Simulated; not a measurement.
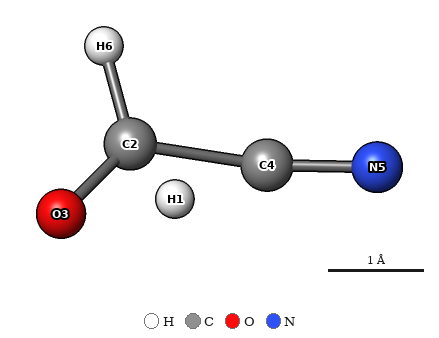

Figure 1. The starting structure (ball-and-stick view, seen at a tilt; atoms are numbered from 1 in the order of the input). Bond lengths as drawn: C–C 1.48 Å, C–H 1.10 Å, C–N 1.16 Å and C–O 1.23 Å.

# Run report: C2H2NO, geometry relaxation

- system: C2H2NO, multiplicity 2
- method: UKS B3LYP-D4/def2-SVP

The input holds or restrains some coordinates. It belongs to a series of runs on one base structure; here: pulled along the bonds that form and break, towards end B. Figures and captions count atoms from 1; the log counts them from 0 in places.

What the program printed
```
The last accepted step is kept in [file] (removed where the run ends without a failure and the disk answers)
Engine: dft, aarch64-unknown-linux-gnu
Functional definition: B3LYP
  parameter a0 = 0.2
  parameter ax = 0.72
  parameter ac = 0.81
  exchange = (1 - a0 - ax)*slater_x + ax*b88_x + a0*exact_x
  correlation = (1 - ac)*vwn_rpa_c + ac*lyp_c
740 factors; integrals over basis functions are off by at most 3.2e-4 eV
mean field evaluation 1: about -5629.3736 eV, gradient 3.5e1 eV
mean field evaluation 2: about -5614.2471 eV, gradient 7.0e1 eV
mean field evaluation 4: about -5634.6698 eV, gradient 3.0e0 eV
mean field evaluation 8: about -5634.7531 eV, gradient 2.4e-1 eV
mean field evaluation 16: about -5634.7539 eV, gradient 1.2e-3 eV
mean field -5634.75389301 eV, -207.0733861947 hartree, gradient 2.4e-5 eV, S^2 0.771935; 0 other end points of the search recorded, 0 dependent functions left out
the calculation of the forces begins
reference -5634.75405756 eV, -207.0733922419 hartree; 15, 14 occupied and 51, 52 virtual orbitals, 740 factors
relax step   1: F+E_penalty+E_count = -5634.88469514 eV  Δ(F+E_penalty+E_count) = +0.000e0 eV  max|allowed force component| = 1.664e0 eV/Å  E_restraint = 15.75159527 eV  max|allowed force component, restraints' pulls added| = 2.570e1 eV/Å  Δτ_max = 0.0000 Å  (35 SCF iters, accepted)
  distance H 0 - C 3 = 1.3978 Å
  distance C 1 - H 0 = 1.3991 Å
these checks for a lower state are left out or cut short: starts, cluster_reference, orbital_swaps, neighbouring_geometries, increment
740 factors; integrals over basis functions are off by at most 3.8e-4 eV
mean field -5635.18422613 eV, -207.0892006453 hartree, gradient 2.6e-5 eV, S^2 0.769729; 0 other end points of the search recorded, 0 dependent functions left out
the calculation of the forces begins
reference -5635.18439205 eV, -207.0892067426 hartree; 15, 14 occupied and 51, 52 virtual orbitals, 740 factors
relax step   2: F+E_penalty+E_count = -5635.31686954 eV  Δ(F+E_penalty+E_count) = -4.322e-1 eV  max|allowed force component| = 3.305e0 eV/Å  E_restraint = 7.20534242 eV  max|allowed force component, restraints' pulls added| = 1.700e1 eV/Å  Δτ_max = 0.1949 Å  (42 SCF iters, accepted)
  distance H 0 - C 3 = 1.3498 Å
  distance C 1 - H 0 = 1.7359 Å
these checks for a lower state are left out or cut short: starts, cluster_reference, orbital_swaps, neighbouring_geometries, increment
740 factors; integrals over basis functions are off by at most 5.7e-4 eV
mean field evaluation 32: about -5635.5436 eV, gradient 9.8e-1 eV
mean field -5635.59928643 eV, -207.1044538298 hartree, gradient 1.6e-5 eV, S^2 0.764702; 0 other end points of the search recorded, 0 dependent functions left out
the calculation of the forces begins
reference -5635.59945209 eV, -207.1044599177 hartree; 15, 14 occupied and 51, 52 virtual orbitals, 740 factors
relax step   3: F+E_penalty+E_count = -5635.73023770 eV  Δ(F+E_penalty+E_count) = -4.134e-1 eV  max|allowed force component| = 2.885e0 eV/Å  E_restraint = 1.76493363 eV  max|allowed force component, restraints' pulls added| = 6.783e0 eV/Å  Δτ_max = 0.1950 Å  (44 SCF iters, accepted)
  distance H 0 - C 3 = 1.2196 Å
  distance C 1 - H 0 = 2.0613 Å
these checks for a lower state are left out or cut short: starts, cluster_reference, orbital_swaps, neighbouring_geometries, increment
740 factors; integrals over basis functions are off by at most 6.3e-4 eV
mean field -5635.86935959 eV, -207.1143788354 hartree, gradient 3.6e-5 eV, S^2 0.763233; 0 other end points of the search recorded, 0 dependent functions left out
the calculation of the forces begins
reference -5635.86952849 eV, -207.1143850424 hartree; 15, 14 occupied and 51, 52 virtual orbitals, 740 factors
relax step   4: F+E_penalty+E_count = -5635.99919911 eV  Δ(F+E_penalty+E_count) = -2.690e-1 eV  max|allowed force component| = 3.720e0 eV/Å  E_restraint = 0.26657540 eV  max|allowed force component, restraints' pulls added| = 2.964e0 eV/Å  Δτ_max = 0.1945 Å  (38 SCF iters, accepted)
  distance H 0 - C 3 = 1.1100 Å
  distance C 1 - H 0 = 2.2428 Å
these checks for a lower state are left out or cut short: starts, cluster_reference, orbital_swaps, neighbouring_geometries, increment
740 factors; integrals over basis functions are off by at most 5.9e-4 eV
mean field -5636.26447056 eV, -207.1288988960 hartree, gradient 1.6e-5 eV, S^2 0.760316; 0 other end points of the search recorded, 0 dependent functions left out
the calculation of the forces begins
reference -5636.26463542 eV, -207.1289049542 hartree; 15, 14 occupied and 51, 52 virtual orbitals, 740 factors
relax step   5: F+E_penalty+E_count = -5636.39414599 eV  Δ(F+E_penalty+E_count) = -3.949e-1 eV  max|allowed force component| = 8.428e-1 eV/Å  E_restraint = 0.05865735 eV  max|allowed force component, restraints' pulls added| = 1.060e0 eV/Å  Δτ_max = 0.1998 Å  (41 SCF iters, accepted)
  distance H 0 - C 3 = 1.1023 Å
  distance C 1 - H 0 = 2.3165 Å
these checks for a lower state are left out or cut short: starts, cluster_reference, orbital_swaps, neighbouring_geometries, increment
740 factors; integrals over basis functions are off by at most 6.1e-4 eV
mean field -5636.35679411 eV, -207.1322917237 hartree, gradient 2.5e-5 eV, S^2 0.760962; 0 other end points of the search recorded, 0 dependent functions left out
the calculation of the forces begins
reference -5636.35695850 eV, -207.1322977650 hartree; 15, 14 occupied and 51, 52 virtual orbitals, 740 factors
relax step   6: F+E_penalty+E_count = -5636.48878264 eV  Δ(F+E_penalty+E_count) = -9.464e-2 eV  max|allowed force component| = 8.269e-1 eV/Å  E_restraint = 0.04407700 eV  max|allowed force component, restraints' pulls added| = 1.171e0 eV/Å  Δτ_max = 0.1045 Å  (36 SCF iters, accepted)
  distance H 0 - C 3 = 1.1175 Å
  distance C 1 - H 0 = 2.3438 Å
these checks for a lower state are left out or cut short: starts, cluster_reference, orbital_swaps, neighbouring_geometries, increment
740 factors; integrals over basis functions are off by at most 6.0e-4 eV
mean field evaluation 64: about -5636.3763 eV, gradient 1.2e-3 eV
mean field -5636.37632103 eV, -207.1330093247 hartree, gradient 1.2e-5 eV, S^2 0.760997; 0 other end points of the search recorded, 0 dependent functions left out
the calculation of the forces begins
reference -5636.37648586 eV, -207.1330153823 hartree; 15, 14 occupied and 51, 52 virtual orbitals, 740 factors
relax step   7: F+E_penalty+E_count = -5636.50965772 eV  Δ(F+E_penalty+E_count) = -2.088e-2 eV  max|allowed force component| = 7.165e-1 eV/Å  E_restraint = 0.01947193 eV  max|allowed force component, restraints' pulls added| = 6.304e-1 eV/Å  Δτ_max = 0.0652 Å  (37 SCF iters, accepted)
  distance H 0 - C 3 = 1.1001 Å
  distance C 1 - H 0 = 2.3502 Å
these checks for a lower state are left out or cut short: starts, cluster_reference, orbital_swaps, neighbouring_geometries, increment
740 factors; integrals over basis functions are off by at most 6.1e-4 eV
mean field -5636.38886211 eV, -207.1334702009 hartree, gradient 9.8e-6 eV, S^2 0.761638; 0 other end points of the search recorded, 0 dependent functions left out
the calculation of the forces begins
reference -5636.38902714 eV, -207.1334762655 hartree; 15, 14 occupied and 51, 52 virtual orbitals, 740 factors
relax step   8: F+E_penalty+E_count = -5636.52266631 eV  Δ(F+E_penalty+E_count) = -1.301e-2 eV  max|allowed force component| = 6.679e-1 eV/Å  E_restraint = 0.01634473 eV  max|allowed force component, restraints' pulls added| = 1.461e-1 eV/Å  Δτ_max = 0.0368 Å  (38 SCF iters, accepted)
  distance H 0 - C 3 = 1.0969 Å
  distance C 1 - H 0 = 2.3509 Å
```

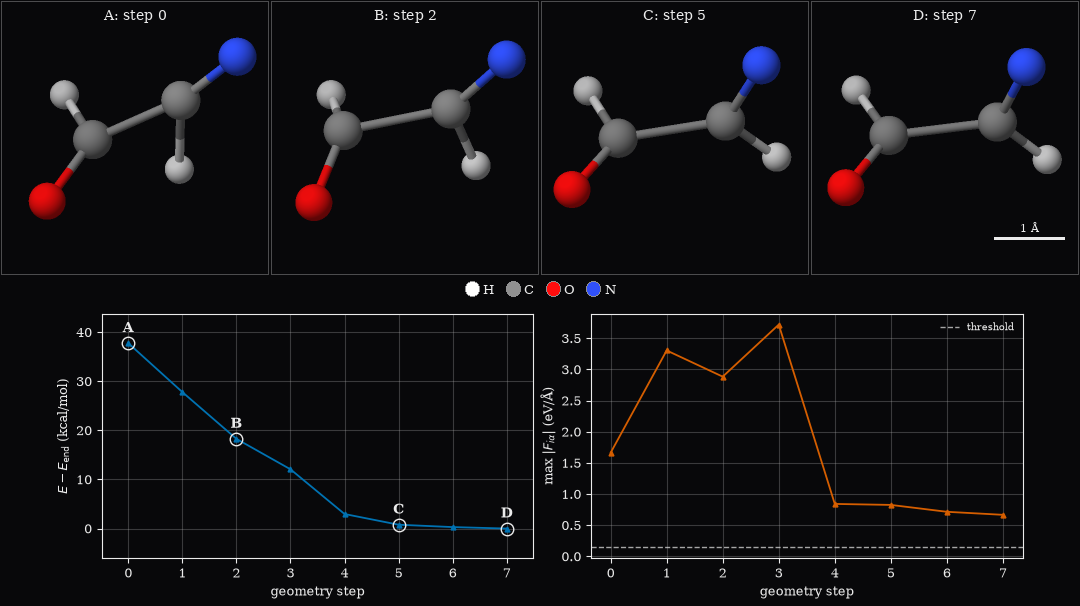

Figure 2. Frames of the restrained relaxation (ball-and-stick view, seen at a tilt) above the curves, on which the letters mark them (the first geometry is step 0 here and step 1 in the log).

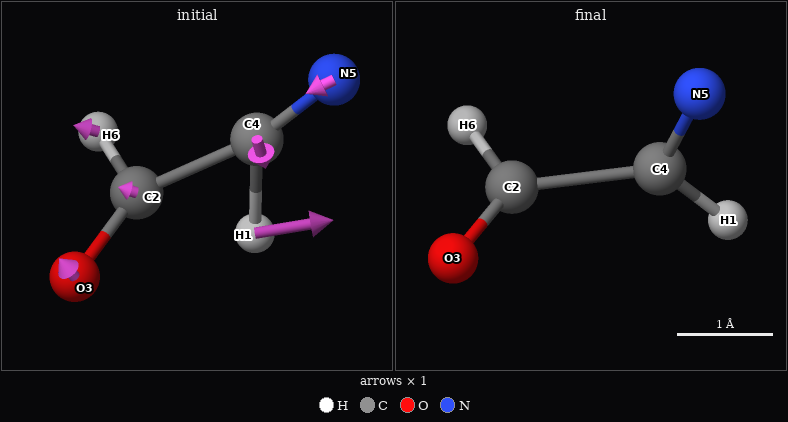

Figure 3. Before (left) and after (right) the restrained relaxation, at one scale (ball-and-stick view, seen at a tilt). The pink arrows give the displacements, at true length. The largest move after the best rigid fit is that of H1, 0.84 Å. Largest moves by element: H 0.84 Å, C 0.46 Å, N 0.34 Å, O 0.32 Å. Among the contacts that change: H1–C4 1.398 → 1.097 Å, C2–C4 1.477 → 1.574 Å, C4–N5 1.161 → 1.242 Å, C2–O3 1.226 → 1.193 Å. Among the angles that change: H1–C4–C2 58.2° → 122.3°, C2–C4–N5 165.4° → 118.2°, H1–C4–N5 136.3° → 119.5°. Over 7 geometry steps the energy falls by 37.8 kcal/mol. The largest force component goes from 1.7 to 0.67 eV/Å. (Atoms are counted from 1 in the order of the input.)

```
740 factors; integrals over basis functions are off by at most 6.1e-4 eV
mean field -5636.38886211 eV, -207.1334702009 hartree, gradient 9.8e-6 eV, S^2 0.761638; 1 other end points of the search recorded, 0 dependent functions left out
the calculation of the forces begins
reference -5636.38902714 eV, -207.1334762655 hartree; 15, 14 occupied and 51, 52 virtual orbitals, 740 factors
Total energy: -5636.52283134 eV, -207.1383934793 hartree
Atom 0 at    -1.449728    -0.558172     0.600373 Å, force    -0.001919    -0.591832     0.186382 eV/Å
Atom 1 at     0.749294    -0.229042    -0.162970 Å, force    -0.667857    -0.088106     0.220529 eV/Å
Atom 2 at     1.094931    -0.558393    -1.256559 Å, force     0.008045    -0.015521    -0.046413 eV/Å
Atom 3 at    -0.737765     0.159918     0.175296 Å, force     0.612669     0.521926    -0.395068 eV/Å
Atom 4 at    -1.108139     1.322658    -0.056875 Å, force     0.018555     0.146083    -0.015411 eV/Å
Atom 5 at     1.451308    -0.137070     0.700734 Å, force     0.030508     0.027450     0.049981 eV/Å
Dipole moment:     0.050457    -0.336947     0.464865 e Å
```

Trajectory as extended XYZ (Å, eV, eV/Å), 8 frames, from step=1 to step=8
```
6
Properties=species:S:1:pos:R:3:forces:R:3 step=1 energy=-5634.88469
H    -0.6638   -0.7769    0.3645   -0.2268  -0.3173   0.2948
C     0.5544   -0.2804   -0.1119    0.3406   0.4183   0.3806
O     0.9255   -0.7982   -1.1597   -0.0617  -0.3266  -0.6610
C    -0.6353    0.5818    0.0374    1.6510  -0.9022  -0.5890
N    -1.3782    1.4730    0.0878   -1.6641   1.3267   0.2445
H     1.1973   -0.1994    0.7819   -0.0390  -0.1988   0.3301
6
Properties=species:S:1:pos:R:3:forces:R:3 step=2 energy=-5635.31687
H    -0.8499   -0.7539    0.4178   -0.8381   1.7924  -0.0048
C     0.6853   -0.1912   -0.1655    0.1770  -0.3409  -2.1132
O     0.9485   -0.8130   -1.1836    0.0798   1.0189   1.4109
C    -0.6226    0.5248    0.0500    0.5574  -3.3054   0.3766
N    -1.3818    1.4415    0.0918   -0.7049   1.0103  -0.0006
H     1.2205   -0.2084    0.7895    0.7288  -0.1753   0.3311
6
Properties=species:S:1:pos:R:3:forces:R:3 step=3 energy=-5635.73024
H    -1.0279   -0.6843    0.4559    0.1328   2.0264  -0.4383
C     0.8278   -0.1157   -0.2386   -2.8849  -0.3829   1.3075
O     0.9689   -0.8142   -1.1861    1.3723   0.1510  -0.7466
C    -0.6420    0.4105    0.0817   -1.2389  -0.8901   0.4186
N    -1.3737    1.4180    0.0934    1.2318  -1.0975  -0.1410
H     1.2470   -0.2144    0.7938    1.3868   0.1931  -0.4001
6
Properties=species:S:1:pos:R:3:forces:R:3 step=4 energy=-5635.99920
H    -1.2009   -0.6030    0.4923    0.0162  -0.2133  -0.0336
C     0.8659   -0.1304   -0.2394   -3.7198  -0.7858   0.9296
O     1.0462   -0.7824   -1.2137    1.1296   0.3933  -0.3532
C    -0.7070    0.3138    0.1080    0.2433   1.3310  -0.2030
N    -1.3362    1.3942    0.0896    1.0212  -1.0344  -0.1792
H     1.3318   -0.1922    0.7632    1.3095   0.3092  -0.1607
6
Properties=species:S:1:pos:R:3:forces:R:3 step=5 energy=-5636.39415
H    -1.3611   -0.5358    0.5910    0.1133  -0.6531   0.1559
C     0.7848   -0.2234   -0.2236   -0.8428   0.0617   0.7610
O     1.1704   -0.6650   -1.2650   -0.4068   0.4393   0.4471
C    -0.7307    0.2471    0.1384    0.7567  -0.3711  -0.5196
N    -1.2698    1.3541    0.0317    0.4130   0.4889  -0.2851
H     1.4063   -0.1771    0.7275   -0.0334   0.0344  -0.5593
6
Properties=species:S:1:pos:R:3:forces:R:3 step=6 energy=-5636.48878
H    -1.4333   -0.5345    0.6111    0.4376  -0.3889  -0.0622
C     0.7507   -0.2548   -0.1925   -0.3613   0.6636   0.8269
O     1.1500   -0.5918   -1.2604   -0.1515  -0.1869  -0.3694
C    -0.7176    0.1857    0.1443   -0.2588  -0.1181  -0.0481
N    -1.1744    1.3320   -0.0049    0.4152   0.1941  -0.2333
H     1.4246   -0.1367    0.7024   -0.0813  -0.1638  -0.1138
6
Properties=species:S:1:pos:R:3:forces:R:3 step=7 energy=-5636.50966
H    -1.4314   -0.5462    0.6274    0.0984  -0.6163   0.1041
C     0.7497   -0.2061   -0.1790   -0.5075  -0.7165   0.1505
O     1.1188   -0.5662   -1.2588   -0.1391   0.2729   0.1303
C    -0.7381    0.1649    0.1542    0.6623   0.3590  -0.1839
N    -1.1307    1.3207   -0.0519   -0.1068   0.5033  -0.1844
H     1.4316   -0.1672    0.7081   -0.0073   0.1976  -0.0166
6
Properties=species:S:1:pos:R:3:forces:R:3 step=8 energy=-5636.52267
H    -1.4497   -0.5582    0.6004   -0.0019  -0.5918   0.1864
C     0.7493   -0.2290   -0.1630   -0.6679  -0.0881   0.2205
O     1.0949   -0.5584   -1.2566    0.0080  -0.0155  -0.0464
C    -0.7378    0.1599    0.1753    0.6127   0.5219  -0.3951
N    -1.1081    1.3227   -0.0569    0.0186   0.1461  -0.0154
H     1.4513   -0.1371    0.7007    0.0305   0.0274   0.0500
```

The run was set up as follows.

The input
```yaml
crystal:
  periodic: [false, false, false]
  atoms:
    - { symbol: H, position_ang: [-0.6638, -0.7769, 0.3645] }
    - { symbol: C, position_ang: [0.5544, -0.2804, -0.1119] }
    - { symbol: O, position_ang: [0.9255, -0.7982, -1.1597] }
    - { symbol: C, position_ang: [-0.6353, 0.5818, 0.0374] }
    - { symbol: "N", position_ang: [-1.3782, 1.473, 0.0878] }
    - { symbol: H, position_ang: [1.1973, -0.1994, 0.7819] }
magnetization:
  spin_polarized: true
  initial_magnetization: 1
basis:
  gaussian: { orbitals: def2-SVP }
hamiltonian:
  xc: b3lyp
  dispersion: d4
relax:
  f_tol: 0.15
  max_steps: 25
  restrain:
    - { distance: [0, 3], at: 1.07, k: 30.0 }
    - { distance: [1, 0], at: 2.37, k: 30.0 }
```

Command:
```bash
dft run input.yaml --threads 2 --pin off --max-ram 3072MiB --backend cpu --events-out ev --progress --plain --runs-dir out
```

Summary

- outcome: converged under the restraints of the input
- total energy: −5636.5228 eV
- mean-field energy: −5636.3890 eV
- ⟨S²⟩: 0.762
- largest force (length of the vector) at the end, held atoms and coordinates included: 0.897 eV/Å
- hardware: 2 threads of Arm Neoverse V1, 24 GiB of memory available, shared host
- wall time: 15 s (CPU time 28 s)
- peak memory: 0.15 GiB
